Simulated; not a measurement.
**CH$_{4}$Se: geometry relaxation (part 1 of 2)**

CH$_{4}$Se, computed with CCSD/cc-pVDZ, RHF.

The geometry comes from this level: PBE0-D4/def2-TZVP. Figures and captions count atoms from 1; the log counts them from 0 in places.

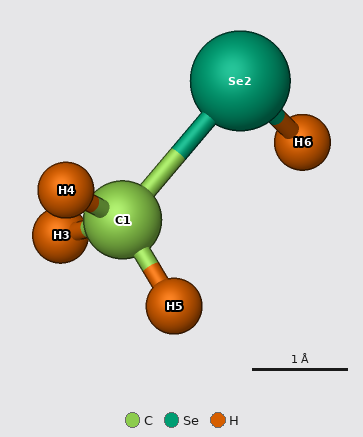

*The starting structure (ball-and-stick view, seen at a tilt; atoms are numbered from 1 in the order of the input).*

Bond lengths as drawn: C–H 1.09 Å, C–Se 1.95 Å and H–Se 1.47 Å.

## The input
```yaml
crystal:
  periodic: [false, false, false]
  atoms:
    - {symbol: C, position_ang: [-0.134400, -0.353500, -0.393800]}
    - {symbol: Se, position_ang: [0.854300, 0.256800, 1.170700]}
    - {symbol: H, position_ang: [-1.197900, -0.413200, -0.174800]}
    - {symbol: H, position_ang: [0.243900, -1.350000, -0.617200]}
    - {symbol: H, position_ang: [0.051300, 0.300400, -1.242700]}
    - {symbol: H, position_ang: [0.182800, 1.559600, 1.257800]}
basis:
  gaussian: {orbitals: cc-pVDZ}
magnetization: {spin_polarized: false, initial_magnetization: 0}
correlation: {method: ccsd}
accuracy: high
scf: {omitted_lower_state_checks: [cluster_reference]}
relax: {f_tol: 0.002}
output: {orbitals: {seedname: orbitals}}
```

Machine: 1 thread of Arm Neoverse V2, 24 GiB of memory available, shared host.

Run as:
```bash
dft run in.yaml --threads 1 --pin off --max-ram 3480MiB --events-out events.jsonl --progress --plain --runs-dir runs
```

## The program's output
```
The last accepted step is kept in runs//last_step.txt (removed where the run ends without a failure and the disk answers)
Functional definition: HF
  name "HF"
  exchange = exact_x
  correlation = 0
these checks for a lower state are left out or cut short: cluster_reference
1406 factors; integrals over basis functions are off by at most 3.0e-9 eV
mean field evaluation 1: about -66394.9062 eV, gradient 1.6e1 eV
mean field evaluation 2: about -66395.0423 eV, gradient 1.6e1 eV
mean field evaluation 4: about -66395.8650 eV, gradient 1.9e0 eV
mean field evaluation 8: about -66395.8769 eV, gradient 7.3e-2 eV
mean field evaluation 16: about -66395.8770 eV, gradient 1.3e-8 eV
mean field -66395.87697144 eV, -2440.0034739586 hartree, gradient 1.3e-8 eV, S^2 0.000000; 0 other end points of the search recorded, 0 dependent functions left out
10 core orbitals not correlated: weight in the atoms' cores, before any rotation towards them, 1.000 or more for the frozen orbitals, at most 0.000 for the correlated occupied ones
reference -66395.87697144 eV, -2440.0034739586 hartree; 12, 12 occupied and 39, 39 virtual orbitals, 1406 factors
second order -7.80173972 eV of doubles, -0.00000000 eV of singles
cycle   1  -8.40488961 eV  change   -6.0e-1 eV  update   6.0e-2
cycle   2  -8.65483241 eV  change   -2.5e-1 eV  update   1.9e-2
cycle   3  -8.67975721 eV  change   -2.5e-2 eV  update   5.6e-3
cycle   4  -8.68056177 eV  change   -8.0e-4 eV  update   1.6e-3
cycle   5  -8.68062568 eV  change   -6.4e-5 eV  update   4.5e-4
cycle   6  -8.68055046 eV  change    7.5e-5 eV  update   1.4e-4
cycle   7  -8.68055695 eV  change   -6.5e-6 eV  update   4.0e-5
cycle   8  -8.68055091 eV  change    6.0e-6 eV  update   1.2e-5
cycle   9  -8.68054514 eV  change    5.8e-6 eV  update   3.0e-6
cycle  10  -8.68054539 eV  change   -2.5e-7 eV  update   7.0e-7
cycle  11  -8.68054555 eV  change   -1.6e-7 eV  update   2.0e-7
cycle  12  -8.68054551 eV  change    3.7e-8 eV  update   6.6e-8
cycle  13  -8.68054551 eV  change  -4.6e-10 eV  update   2.9e-8
cycle  14  -8.68054549 eV  change    1.8e-8 eV  update   1.9e-8
cycle  15  -8.68054551 eV  change   -2.0e-8 eV  update   1.1e-7
cycle  16  -8.68054553 eV  change   -2.0e-8 eV  update   2.7e-8
cycle  17  -8.68054553 eV  change    4.2e-9 eV  update   6.0e-9
cycle  18  -8.68054553 eV  change   4.4e-11 eV  update   1.7e-9
the calculation of the forces begins
relax step   1: F+E_penalty+E_count = -66404.55751697 eV  Δ(F+E_penalty+E_count) = +0.000e0 eV  max|allowed force component| = 4.773e-1 eV/Å  Δτ_max = 0.0000 Å  (59 SCF iters, accepted)
these checks for a lower state are left out or cut short: starts, cluster_reference, orbital_swaps, neighbouring_geometries, increment
1406 factors; integrals over basis functions are off by at most 3.0e-9 eV
mean field -66395.86971510 eV, -2440.0032072928 hartree, gradient 3.8e-8 eV, S^2 0.000000; 0 other end points of the search recorded, 0 dependent functions left out
10 core orbitals not correlated: weight in the atoms' cores, before any rotation towards them, 1.000 or more for the frozen orbitals, at most 0.000 for the correlated occupied ones
reference -66395.86971510 eV, -2440.0032072928 hartree; 12, 12 occupied and 39, 39 virtual orbitals, 1406 factors
second order -7.81646091 eV of doubles, -0.00000000 eV of singles
cycle   1  -8.41969197 eV  change   -6.0e-1 eV  update   6.1e-2
cycle   2  -8.67212502 eV  change   -2.5e-1 eV  update   1.9e-2
cycle   3  -8.69825153 eV  change   -2.6e-2 eV  update   5.7e-3
cycle   4  -8.69913685 eV  change   -8.9e-4 eV  update   1.6e-3
cycle   5  -8.69922401 eV  change   -8.7e-5 eV  update   4.6e-4
cycle   6  -8.69914491 eV  change    7.9e-5 eV  update   1.5e-4
cycle   7  -8.69915106 eV  change   -6.2e-6 eV  update   4.1e-5
cycle   8  -8.69914478 eV  change    6.3e-6 eV  update   1.2e-5
cycle   9  -8.69913875 eV  change    6.0e-6 eV  update   3.2e-6
cycle  10  -8.69913910 eV  change   -3.5e-7 eV  update   7.5e-7
cycle  11  -8.69913927 eV  change   -1.8e-7 eV  update   2.1e-7
cycle  12  -8.69913919 eV  change    8.0e-8 eV  update   7.0e-8
cycle  13  -8.69913921 eV  change   -1.8e-8 eV  update   3.2e-8
cycle  14  -8.69913919 eV  change    1.9e-8 eV  update   2.0e-8
cycle  15  -8.69913950 eV  change   -3.1e-7 eV  update   1.0e-7
cycle  16  -8.69913957 eV  change   -6.4e-8 eV  update   2.5e-8
cycle  17  -8.69913957 eV  change   -8.5e-9 eV  update   5.4e-9
cycle  18  -8.69913957 eV  change   -1.2e-9 eV  update   1.5e-9
the calculation of the forces begins
relax step   2: F+E_penalty+E_count = -66404.56885467 eV  Δ(F+E_penalty+E_count) = -1.134e-2 eV  max|allowed force component| = 1.151e-1 eV/Å  Δτ_max = 0.0140 Å  (60 SCF iters, accepted)
these checks for a lower state are left out or cut short: starts, cluster_reference, orbital_swaps, neighbouring_geometries, increment
1406 factors; integrals over basis functions are off by at most 3.1e-9 eV
mean field evaluation 32: about -66395.7084 eV, gradient 9.3e-1 eV
mean field -66395.86556345 eV, -2440.0030547229 hartree, gradient 3.9e-8 eV, S^2 0.000000; 0 other end points of the search recorded, 0 dependent functions left out
10 core orbitals not correlated: weight in the atoms' cores, before any rotation towards them, 1.000 or more for the frozen orbitals, at most 0.000 for the correlated occupied ones
reference -66395.86556345 eV, -2440.0030547229 hartree; 12, 12 occupied and 39, 39 virtual orbitals, 1406 factors
second order -7.81995518 eV of doubles, -0.00000000 eV of singles
cycle   1  -8.42332656 eV  change   -6.0e-1 eV  update   6.1e-2
cycle   2  -8.67650286 eV  change   -2.5e-1 eV  update   1.9e-2
cycle   3  -8.70301484 eV  change   -2.7e-2 eV  update   5.8e-3
cycle   4  -8.70392815 eV  change   -9.1e-4 eV  update   1.6e-3
cycle   5  -8.70402563 eV  change   -9.7e-5 eV  update   4.7e-4
cycle   6  -8.70394523 eV  change    8.0e-5 eV  update   1.5e-4
cycle   7  -8.70395186 eV  change   -6.6e-6 eV  update   4.2e-5
cycle   8  -8.70394549 eV  change    6.4e-6 eV  update   1.2e-5
cycle   9  -8.70393919 eV  change    6.3e-6 eV  update   3.3e-6
cycle  10  -8.70393962 eV  change   -4.2e-7 eV  update   7.7e-7
cycle  11  -8.70393979 eV  change   -1.7e-7 eV  update   2.1e-7
cycle  12  -8.70393975 eV  change    3.5e-8 eV  update   7.4e-8
cycle  13  -8.70393975 eV  change   6.0e-10 eV  update   3.4e-8
cycle  14  -8.70393973 eV  change    2.5e-8 eV  update   2.0e-8
cycle  15  -8.70393980 eV  change   -6.9e-8 eV  update   9.9e-8
cycle  16  -8.70393982 eV  change   -2.6e-8 eV  update   2.5e-8
cycle  17  -8.70393983 eV  change   -5.4e-9 eV  update   5.5e-9
cycle  18  -8.70393983 eV  change   -1.0e-9 eV  update   1.6e-9
the calculation of the forces begins
relax step   3: F+E_penalty+E_count = -66404.56950329 eV  Δ(F+E_penalty+E_count) = -6.486e-4 eV  max|allowed force component| = 2.045e-2 eV/Å  Δτ_max = 0.0074 Å  (60 SCF iters, accepted)
these checks for a lower state are left out or cut short: starts, cluster_reference, orbital_swaps, neighbouring_geometries, increment
1406 factors; integrals over basis functions are off by at most 3.1e-9 eV
mean field -66395.86453969 eV, -2440.0030171003 hartree, gradient 3.9e-8 eV, S^2 0.000000; 0 other end points of the search recorded, 0 dependent functions left out
10 core orbitals not correlated: weight in the atoms' cores, before any rotation towards them, 1.000 or more for the frozen orbitals, at most 0.000 for the correlated occupied ones
reference -66395.86453969 eV, -2440.0030171003 hartree; 12, 12 occupied and 39, 39 virtual orbitals, 1406 factors
second order -7.82110598 eV of doubles, -0.00000000 eV of singles
cycle   1  -8.42432143 eV  change   -6.0e-1 eV  update   6.1e-2
cycle   2  -8.67756458 eV  change   -2.5e-1 eV  update   1.9e-2
cycle   3  -8.70410149 eV  change   -2.7e-2 eV  update   5.8e-3
cycle   4  -8.70501471 eV  change   -9.1e-4 eV  update   1.6e-3
cycle   5  -8.70511094 eV  change   -9.6e-5 eV  update   4.7e-4
cycle   6  -8.70503014 eV  change    8.1e-5 eV  update   1.5e-4
cycle   7  -8.70503681 eV  change   -6.7e-6 eV  update   4.2e-5
cycle   8  -8.70503021 eV  change    6.6e-6 eV  update   1.2e-5
cycle   9  -8.70502414 eV  change    6.1e-6 eV  update   3.2e-6
cycle  10  -8.70502443 eV  change   -2.9e-7 eV  update   7.7e-7
cycle  11  -8.70502459 eV  change   -1.6e-7 eV  update   2.2e-7
cycle  12  -8.70502453 eV  change    6.4e-8 eV  update   7.3e-8
cycle  13  -8.70502455 eV  change   -2.1e-8 eV  update   3.3e-8
cycle  14  -8.70502453 eV  change    1.5e-8 eV  update   2.1e-8
cycle  15  -8.70502468 eV  change   -1.5e-7 eV  update   9.6e-8
cycle  16  -8.70502472 eV  change   -3.9e-8 eV  update   2.4e-8
cycle  17  -8.70502472 eV  change   1.3e-10 eV  update   5.2e-9
cycle  18  -8.70502472 eV  change   7.6e-10 eV  update   1.6e-9
the calculation of the forces begins
relax step   4: F+E_penalty+E_count = -66404.56956441 eV  Δ(F+E_penalty+E_count) = -6.113e-5 eV  max|allowed force component| = 1.172e-2 eV/Å  Δτ_max = 0.0044 Å  (60 SCF iters, accepted)
these checks for a lower state are left out or cut short: starts, cluster_reference, orbital_swaps, neighbouring_geometries, increment
1406 factors; integrals over basis functions are off by at most 3.1e-9 eV
mean field evaluation 64: about -66395.8653 eV, gradient 1.5e-4 eV
mean field -66395.86528191 eV, -2440.0030443763 hartree, gradient 3.9e-8 eV, S^2 0.000000; 0 other end points of the search recorded, 0 dependent functions left out
10 core orbitals not correlated: weight in the atoms' cores, before any rotation towards them, 1.000 or more for the frozen orbitals, at most 0.000 for the correlated occupied ones
reference -66395.86528191 eV, -2440.0030443763 hartree; 12, 12 occupied and 39, 39 virtual orbitals, 1406 factors
second order -7.82039254 eV of doubles, -0.00000000 eV of singles
cycle   1  -8.42367481 eV  change   -6.0e-1 eV  update   6.1e-2
cycle   2  -8.67685681 eV  change   -2.5e-1 eV  update   1.9e-2
cycle   3  -8.70337647 eV  change   -2.7e-2 eV  update   5.8e-3
cycle   4  -8.70428765 eV  change   -9.1e-4 eV  update   1.6e-3
cycle   5  -8.70438409 eV  change   -9.6e-5 eV  update   4.7e-4
cycle   6  -8.70430362 eV  change    8.0e-5 eV  update   1.5e-4
cycle   7  -8.70431008 eV  change   -6.5e-6 eV  update   4.2e-5
cycle   8  -8.70430378 eV  change    6.3e-6 eV  update   1.2e-5
cycle   9  -8.70429745 eV  change    6.3e-6 eV  update   3.2e-6
cycle  10  -8.70429768 eV  change   -2.3e-7 eV  update   7.6e-7
cycle  11  -8.70429785 eV  change   -1.7e-7 eV  update   2.2e-7
cycle  12  -8.70429781 eV  change    3.8e-8 eV  update   7.4e-8
cycle  13  -8.70429782 eV  change   -1.1e-8 eV  update   3.2e-8
cycle  14  -8.70429781 eV  change    1.5e-8 eV  update   1.9e-8
cycle  15  -8.70429763 eV  change    1.7e-7 eV  update   9.5e-8
cycle  16  -8.70429765 eV  change   -1.8e-8 eV  update   2.4e-8
cycle  17  -8.70429764 eV  change    7.8e-9 eV  update   5.6e-9
cycle  18  -8.70429765 eV  change  -5.7e-10 eV  update   1.6e-9
the calculation of the forces begins
```

Run time: the run behind this (6 atoms in its input) took 81 s (wall time) on one thread of Arm Neoverse V2. The machine was shared with other jobs. The program was a development build.
